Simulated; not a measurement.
## Electronic structure of C3H10OSi2 (SMILES CC1(O)C[SiH]1[SiH3]) in real space

The calculation's input:

```
crystal:
  periodic: [false, false, false]
  atoms:
    - { symbol: C, position_ang: [0.9774, -1.4812, 0.4901] }
    - { symbol: C, position_ang: [1.0723, -0.0142, 0.0425] }
    - { symbol: O, position_ang: [2.3544, 0.5177, 0.3149] }
    - { symbol: C, position_ang: [0.5873, 0.4267, -1.2698] }
    - { symbol: Si, position_ang: [-0.3316, 1.1495, 0.2421] }
    - { symbol: Si, position_ang: [-2.4504, 0.4071, 0.4853] }
    - { symbol: H, position_ang: [1.767, -2.0377, 0.0597] }
    - { symbol: H, position_ang: [0.0264, -1.8751, 0.1456] }
    - { symbol: H, position_ang: [0.9939, -1.4993, 1.6114] }
    - { symbol: H, position_ang: [3.0476, 0.1868, -0.2854] }
    - { symbol: H, position_ang: [-0.1114, -0.2696, -1.8121] }
    - { symbol: H, position_ang: [1.0602, 1.1649, -1.8348] }
    - { symbol: H, position_ang: [-0.1349, 2.6497, 0.1943] }
    - { symbol: H, position_ang: [-3.2705, 0.6443, -0.7309] }
    - { symbol: H, position_ang: [-3.1493, 1.0464, 1.6208] }
    - { symbol: H, position_ang: [-2.4613, -1.0387, 0.7707] }
basis:
  gaussian: { orbitals: "6-31G" }
hamiltonian:
  xc: pbe
relax:
  f_tol: 0.02
  max_steps: 40
output:
  orbitals: {}
```

Launched as:

```sh
dft run input.yaml --threads 1 --pin off --max-ram 2048MiB --backend cpu --events-out ev --progress --plain --runs-dir out
```

The fields are those of the relaxed geometry.

These are results of RKS PBE/6-31G, not measurements.

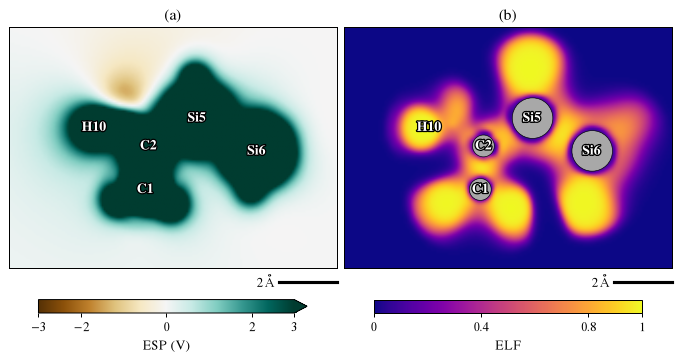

Figure 1. (a) molecular electrostatic potential; (b) ELF on the plane of atoms C2, Si5 and Si6. Grey discs cover the atomic cores in the ELF map.

Interpret the plot.

Answer. Atoms in the plane: C, Si and H.
C–C (1.52 Å): the ELF peaks at about 0.95 between the atoms: a shared electron pair.
C–Si (1.95 Å): the ELF peaks at about 0.85 between the atoms (localised, covalent bonding).
Si–Si (2.35 Å): the ELF peaks at about 0.95 between the atoms: a covalent bond.
In this plane, outside the dense part of the molecule, the potential is most negative (−1.4 V) near O3, which lies off the plane.

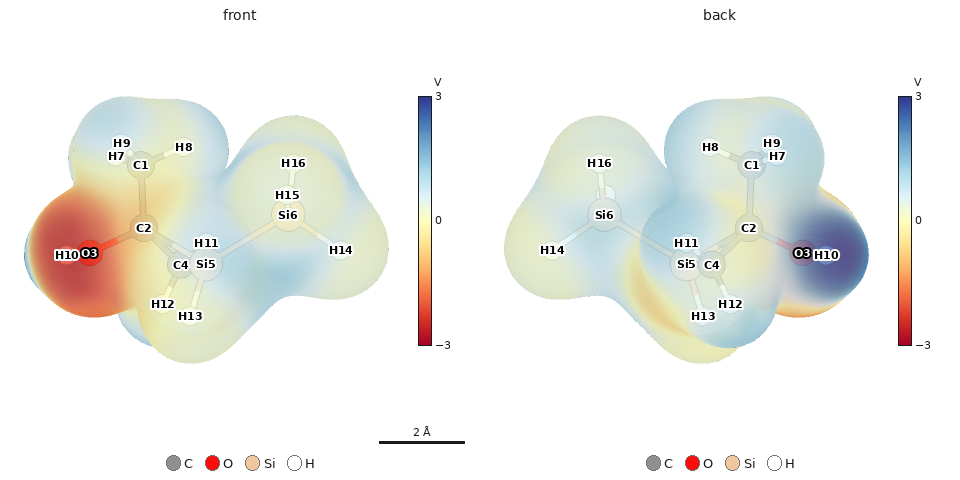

Figure 2. The electrostatic potential painted on the density surface at 0.004 e/bohr³, seen from the front and from behind; red is negative and blue positive.

Which sites attract a positive test charge, and which a negative one?

Answer. A positive charge is drawn to the negative regions and a negative charge to the positive ones. The most negative region (about −2.3 V) lies over O3, the most positive (about +2.7 V) over H10. O3 is a likely acceptor of a hydrogen bond.

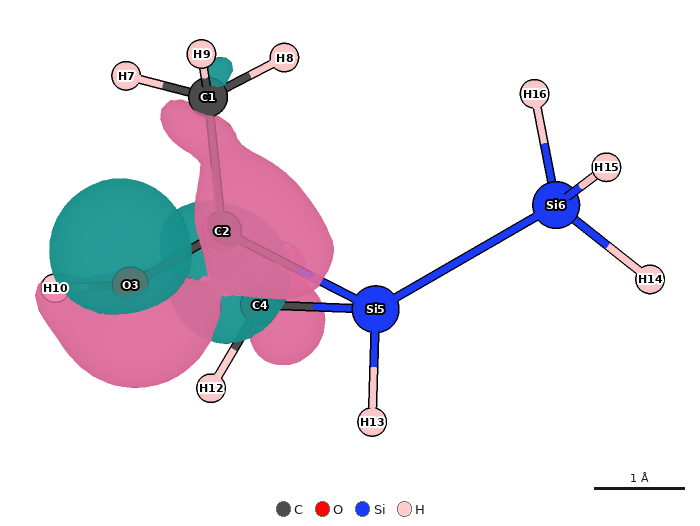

Figure 3. The HOMO−1 at ±0.15 Å⁻³ᐟ² (teal and pink are the two phases), seen at a tilt.

Describe this orbital and give its energy.

Answer. By Hirshfeld shares it lies mainly on O3 (about 50 %), C2 (about 15 %) and C4 (about 15 %). Its energy is −5.91 eV.

The PBE/6-31G relaxation behind this (16 atoms in its input) needed 1.9 min (wall time) on one thread of Arm Neoverse V1, with a peak memory of 0.15 GiB. The host was shared, so the time is rough. The program was a development build.
